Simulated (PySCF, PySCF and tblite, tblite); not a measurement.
# C₃H₈BNO₂: a scan of ring puckering, part 4 of 4

PySCF and tblite. Atoms count from 0. Earlier steps stand in the parts before.

## Step 20: Couplings, coordinate held at 8.2: B3LYP/6-31G*+pcJ-1

The job: settings as JSON, then the geometry in Å.

```
{"job": {"kind": "j", "xc": "B3LYP", "basis": {"default": "6-31G*", "H": "pcJ-1"}, "nuclei": ["H"], "every": 2, "pop": false}, "charge": 0, "multiplicity": 1}
O      2.225001     1.449449    -0.527434
B      1.555188     0.398745    -0.016751
O      2.120225    -0.383622     0.933999
C      0.062305     0.066178    -0.508019
C     -1.096750     0.762646     0.245939
C     -1.626840    -0.637788     0.568608
N     -0.405226    -1.243440     0.024886
H      3.099722     1.570677    -0.154342
H      1.532738    -1.096430     1.201784
H     -0.061023     0.162100    -1.593095
H     -1.744345     1.383692    -0.366124
H     -0.775562     1.326666     1.117915
H     -2.548066    -0.894110     0.035181
H     -1.759531    -0.869304     1.628559
H     -0.554629    -1.963071    -0.673048
```

The program printed:

```text
coarse grid: 12544 points
cycle   1  E = -349.1483567976  dE =  1.015e+00  |g| = 9.566e-01  |ddm| = 3.380e+00
cycle   2  E = -348.9821572114  dE =  1.662e-01  |g| = 1.351e+00  |ddm| = 1.737e+00
cycle   3  E = -349.3240416340  dE = -3.419e-01  |g| = 8.953e-02  |ddm| = 1.042e+00
cycle   4  E = -349.3256112272  dE = -1.570e-03  |g| = 3.847e-02  |ddm| = 1.159e-01
cycle   5  E = -349.3259434540  dE = -3.322e-04  |g| = 1.058e-02  |ddm| = 4.229e-02
cycle   6  E = -349.3259648825  dE = -2.143e-05  |g| = 3.474e-03  |ddm| = 1.034e-02
cycle   7  E = -349.3259671034  dE = -2.221e-06  |g| = 8.865e-04  |ddm| = 2.950e-03
final grid: 121216 points
cycle   8  E = -349.2693850307  dE = -4.862e-05  |g| = 7.194e-03  |ddm| = 2.794e-02
cycle   9  E = -349.2693775929  dE =  7.438e-06  |g| = 9.164e-03  |ddm| = 1.438e-02
cycle  10  E = -349.2693978790  dE = -2.029e-05  |g| = 5.354e-04  |ddm| = 8.192e-03
cycle  11  E = -349.2693979196  dE = -4.068e-08  |g| = 3.207e-04  |ddm| = 6.308e-04
cycle  12  E = -349.2693979386  dE = -1.894e-08  |g| = 5.687e-05  |ddm| = 2.478e-04
cycle  13  E = -349.2693979392  dE = -6.072e-10  |g| = 1.546e-05  |ddm| = 5.580e-05
converged SCF energy = -349.2693979392

Indirect spin-spin couplings (Hz)
  i      j    bonds     total        FC       PSO       DSO        SD
  7 H    8 H    4     -1.496    -0.352     1.901    -3.044         -
  7 H    9 H    4     -1.442    -0.734     1.497    -2.204         -
  7 H   10 H    5     -0.291     0.174     0.997    -1.462         -
  7 H   12 H    6     -0.373     0.063     0.953    -1.389         -
  7 H   13 H    6     -0.323     0.034     0.745    -1.102         -
  7 H   14 H    5     -0.260     0.252     1.044    -1.557         -
  8 H   10 H    5     -0.356     0.047     0.889    -1.292         -
  8 H   11 H    5      0.162     0.066    -0.270     0.366         -
  8 H   12 H    6     -0.273    -0.022     0.591    -0.842         -
  8 H   13 H    6      0.277    -0.058    -0.796     1.131         -
  9 H   10 H    3     12.578    12.323    -0.135     0.390         -
  9 H   11 H    3      8.130     8.834     1.559    -2.263         -
  9 H   12 H    4     -0.987    -0.758     0.340    -0.569         -
  9 H   13 H    4     -1.500    -0.693     1.571    -2.378         -
  9 H   14 H    3     10.339    10.089     0.084     0.166         -
 10 H   11 H    2    -12.003   -11.614     1.947    -2.335         -
 10 H   12 H    3     11.173    11.055     0.043     0.076         -
 10 H   13 H    3      4.498     5.190     1.460    -2.152         -
 10 H   14 H    4      1.322     1.924     1.197    -1.799         -
 11 H   12 H    3      7.198     7.969     1.601    -2.372         -
 11 H   13 H    3      9.936     9.806    -0.011     0.140         -
 11 H   14 H    4     -1.868    -0.978     1.879    -2.770         -
 12 H   13 H    2     -8.786    -8.342     1.868    -2.312         -
 12 H   14 H    3     11.186    11.046     0.220    -0.080         -
 13 H   14 H    3      3.131     3.905     1.771    -2.545         -
```

Run time: 15 s. Hardware: 1 thread of AMD EPYC 7B13, shared host; peak memory 0.95 GiB.

This run: HOMO -6.05 eV, LUMO 1.03 eV; dipole 1.26 D.

## Step 21: Couplings, coordinate held at 34.9: B3LYP/6-31G*+pcJ-1

The job: settings as JSON, then the geometry in Å.

```
{"job": {"kind": "j", "xc": "B3LYP", "basis": {"default": "6-31G*", "H": "pcJ-1"}, "nuclei": ["H"], "every": 2, "pop": false}, "charge": 0, "multiplicity": 1}
O      2.177270     1.345846    -0.872393
B      1.566627     0.417425    -0.111102
O      2.253757    -0.200958     0.881878
C      0.028025     0.055584    -0.366700
C     -1.060406     0.720870     0.501453
C     -1.773928    -0.615132     0.301538
N     -0.436874    -1.203954     0.346485
H      3.089635     1.509113    -0.627450
H      1.727175    -0.842642     1.362544
H     -0.271939     0.068955    -1.419483
H     -1.530231     1.627326     0.125112
H     -0.729553     0.847595     1.525040
H     -2.271892    -0.677621    -0.672372
H     -2.448299    -0.971929     1.086606
H     -0.319721    -2.069015    -0.182551
```

The program printed:

```text
coarse grid: 12544 points
cycle   1  E = -349.1404163902  dE =  1.040e+00  |g| = 9.536e-01  |ddm| = 3.364e+00
cycle   2  E = -348.9695227417  dE =  1.709e-01  |g| = 1.357e+00  |ddm| = 1.745e+00
cycle   3  E = -349.3150239189  dE = -3.455e-01  |g| = 8.663e-02  |ddm| = 1.053e+00
cycle   4  E = -349.3164844897  dE = -1.461e-03  |g| = 3.800e-02  |ddm| = 1.116e-01
cycle   5  E = -349.3168207663  dE = -3.363e-04  |g| = 9.626e-03  |ddm| = 4.207e-02
cycle   6  E = -349.3168402102  dE = -1.944e-05  |g| = 2.552e-03  |ddm| = 9.571e-03
cycle   7  E = -349.3168413589  dE = -1.149e-06  |g| = 9.648e-04  |ddm| = 2.377e-03
final grid: 121216 points
cycle   8  E = -349.2595177182  dE = -4.675e-05  |g| = 7.173e-03  |ddm| = 2.453e-02
cycle   9  E = -349.2595092345  dE =  8.484e-06  |g| = 9.399e-03  |ddm| = 1.480e-02
cycle  10  E = -349.2595303992  dE = -2.116e-05  |g| = 5.554e-04  |ddm| = 8.499e-03
cycle  11  E = -349.2595304424  dE = -4.318e-08  |g| = 3.289e-04  |ddm| = 6.424e-04
cycle  12  E = -349.2595304629  dE = -2.049e-08  |g| = 5.476e-05  |ddm| = 2.665e-04
cycle  13  E = -349.2595304635  dE = -6.011e-10  |g| = 1.561e-05  |ddm| = 5.995e-05
converged SCF energy = -349.2595304635

Indirect spin-spin couplings (Hz)
  i      j    bonds     total        FC       PSO       DSO        SD
  7 H    8 H    4     -1.471    -0.314     1.919    -3.076         -
  7 H    9 H    4     -1.316    -0.605     1.495    -2.205         -
  7 H   10 H    5     -0.411     0.005     0.862    -1.278         -
  7 H   11 H    5     -0.194     0.160     0.681    -1.035         -
  7 H   12 H    6     -0.426    -0.015     0.916    -1.326         -
  7 H   14 H    5     -0.544    -0.082     0.916    -1.379         -
  8 H   10 H    5     -0.339     0.007     0.748    -1.094         -
  8 H   11 H    5      0.468     0.037    -1.025     1.457         -
  8 H   12 H    6     -0.504    -0.223     0.703    -0.984         -
  8 H   14 H    5      0.392     0.092    -0.539     0.839         -
  9 H   10 H    3      4.517     4.432     0.175    -0.091         -
  9 H   11 H    3      9.962    10.823     1.875    -2.736         -
  9 H   12 H    4      0.207    -0.342    -1.198     1.747         -
  9 H   13 H    4     -1.071    -0.341     1.444    -2.173         -
  9 H   14 H    3      5.284     5.247     0.305    -0.268         -
 10 H   11 H    2     -8.199    -7.740     1.975    -2.433         -
 10 H   12 H    3      4.008     4.033     0.288    -0.314         -
 10 H   13 H    3     -0.329     0.198     1.116    -1.643         -
 10 H   14 H    4     10.027    10.801     1.838    -2.613         -
 11 H   12 H    3      8.922     9.855     1.919    -2.852         -
 11 H   13 H    3      5.198     5.229     0.249    -0.279         -
 11 H   14 H    4     -0.653     0.189     1.863    -2.705         -
 12 H   13 H    2     -3.939    -3.466     1.876    -2.348         -
 12 H   14 H    3      7.029     7.088     0.425    -0.484         -
 13 H   14 H    3     -0.715    -0.137     1.287    -1.866         -
```

Wall time 15 s (1 thread of AMD EPYC 7B13, shared host); peak memory 0.95 GiB.

This run: HOMO -6.63 eV, LUMO 1.12 eV; dipole 0.85 D.

## Step 22: The scan in numbers

The job: settings as JSON, then the geometry in Å.

```
{"job": {"smiles": "OB(O)C1CCN1", "charge": 0, "mult": 1, "motion": "ring puckering", "what": "4-membered ring", "atoms": [3, 4, 5, 6], "ring": [3, 4, 5, 6], "study": "scan", "drives": [{"terms": [["t", [3, 4, 5, 6], 1]], "values": [-40, -32, -24, -16, -8, 0, 8, 16, 24, 32, 40]}], "seed": 746, "jobs": [{"kind": "nmr", "xc": "BP86", "basis": "pcSseg-1", "solvent": "acetone", "every": 1}, {"kind": "j", "xc": "B3LYP", "basis": {"default": "6-31G*", "H": "pcJ-1"}, "nuclei": ["H"], "every": 2}], "xc": "BP86", "basis": "pcSseg-1", "kind": "scan"}, "charge": 0, "multiplicity": 1}
O      2.217604     1.440554    -0.584358
B      1.561066     0.401579    -0.034144
O      2.151672    -0.359735     0.918575
C      0.057572     0.058560    -0.478643
C     -1.091853     0.759568     0.285653
C     -1.667335    -0.638382     0.531436
N     -0.405034    -1.237329     0.086929
H      3.100249     1.571535    -0.233923
H      1.573073    -1.065162     1.222042
H     -0.098867     0.137142    -1.561454
H     -1.706129     1.438450    -0.298816
H     -0.761216     1.258145     1.193067
H     -2.532256    -0.864698    -0.102107
H     -1.910283    -0.895073     1.565726
H     -0.492678    -1.997165    -0.578977
```

The program printed:

```text
coordinate    xTB      DFT (kcal/mol)
   -33.90   10.948   10.137
   -28.30    6.203    5.488
   -22.10    3.233    2.622
   -15.10    1.674    1.502
    -7.60    0.889    1.017
     0.40    0.449    1.064
     8.20    0.038    0.518
    15.80    0.000    0.000
    22.80    0.816    0.389
    29.20    2.980    2.228
    34.90    6.863    5.939
```

Shieldings (ppm) of atoms that vary much, hydrogens weighed ten times:

| coordinate (°) | DFT energy (kcal/mol) | N6 | C4 | H14 | H10 | H8 |
| --- | --- | --- | --- | --- | --- | --- |
| -33.9 | 10.14 | 168.0 | 141.3 | 29.45 | 28.88 | 24.96 |
| -28.3 | 5.49 | 181.9 | 143.2 | 29.24 | 28.68 | 24.76 |
| -22.1 | 2.62 | 194.0 | 146.3 | 29.07 | 28.54 | 24.55 |
| -15.1 | 1.50 | 206.5 | 150.2 | 29.11 | 28.48 | 24.44 |
| -7.6 | 1.02 | 215.3 | 154.3 | 29.35 | 28.58 | 24.38 |
| 0.4 | 1.06 | 221.3 | 157.3 | 29.81 | 28.82 | 24.54 |
| 8.2 | 0.52 | 222.2 | 158.2 | 30.25 | 29.17 | 24.74 |
| 15.8 | 0.00 | 219.5 | 156.8 | 30.54 | 29.49 | 24.95 |
| 22.8 | 0.39 | 214.8 | 153.8 | 30.66 | 29.75 | 25.26 |
| 29.2 | 2.23 | 208.5 | 150.6 | 30.63 | 29.92 | 25.51 |
| 34.9 | 5.94 | 201.1 | 147.9 | 30.48 | 30.00 | 25.69 |

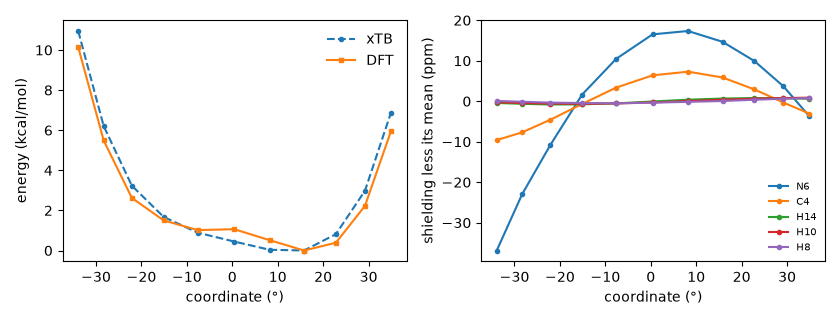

Energy and shieldings along the coordinate.

Couplings (Hz) that vary most among those listed at every point:

| coordinate (°) | H13–H14 | H10–H13 | H9–H12 | H9–H11 | H11–H12 | H9–H10 |
| --- | --- | --- | --- | --- | --- | --- |
| -33.9 | 14.0 | 10.1 | 9.2 | 0.2 | -0.2 | 8.3 |
| -22.1 | 12.6 | 11.1 | 4.5 | 1.3 | 0.6 | 11.1 |
| -7.6 | 8.8 | 9.5 | 0.2 | 4.2 | 3.2 | 13.9 |
| 8.2 | 3.1 | 4.5 | -1.0 | 8.1 | 7.2 | 12.6 |
| 22.8 | 0.2 | 0.8 | -0.2 | 10.2 | 9.3 | 8.2 |
| 34.9 | -0.7 | -0.3 | 0.2 | 10.0 | 8.9 | 4.5 |

## Step 23: What came out

What follows sums up all 4 parts.

```
                   quantity                          value
energy range along the scan  DFT 10.14, xTB 10.95 kcal/mol
             range of σ(N6)             168.0 to 222.2 ppm
```

The coupling H13–H14 swings from -0.7 to 14.0 Hz along the coordinate. The DFT energy changes by 10.14 kcal/mol over the points computed, against kT of 0.59 kcal/mol at 298 K.
